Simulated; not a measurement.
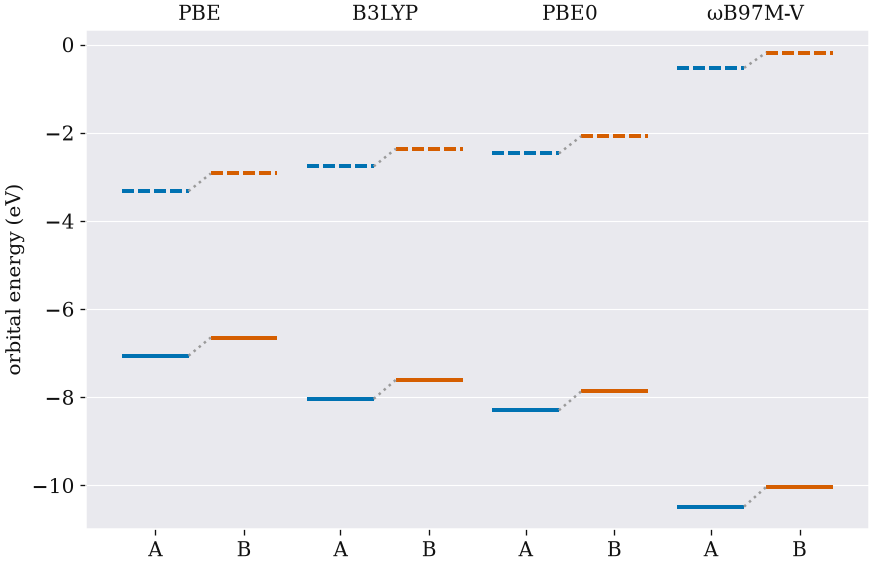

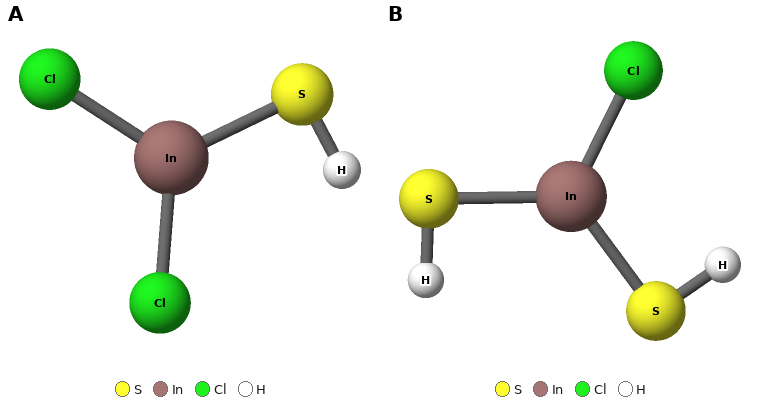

One change: A, InHSCl₂ (SMILES [SH][In]([Cl])[Cl]), becomes B, InH₂S₂Cl (SMILES [SH][In]([SH])[Cl]). Cl on In is replaced by SH. HOMO (solid) and LUMO (dashed) computed in def2-TZVPP at PBE0-D4/def2-TZVP geometries, both minima by their frequencies, gas phase.

**What does the change do to HOMO and LUMO?**

PBE: the HOMO rises by 0.41 eV, the LUMO rises by 0.40 eV, and the separation goes from 3.73 to 3.72 eV. B3LYP: the HOMO rises by 0.43 eV, the LUMO rises by 0.40 eV, and the separation goes from 5.28 to 5.24 eV. PBE0: the HOMO rises by 0.43 eV, the LUMO rises by 0.39 eV, and the separation goes from 5.83 to 5.79 eV. ωB97M-V: the HOMO rises by 0.45 eV, the LUMO rises by 0.35 eV, and the separation goes from 9.95 to 9.85 eV.

**Do the functionals agree on the effect?**

They agree on the direction for both levels; the HOMO shift lies between 0.41 and 0.45 eV and the LUMO shift between 0.35 and 0.40 eV, while the separations themselves differ by up to 6.2 eV between functionals.

Known limits of this run: core potentials past krypton; spin-orbit coupling is left out, and with In it can shift these values.
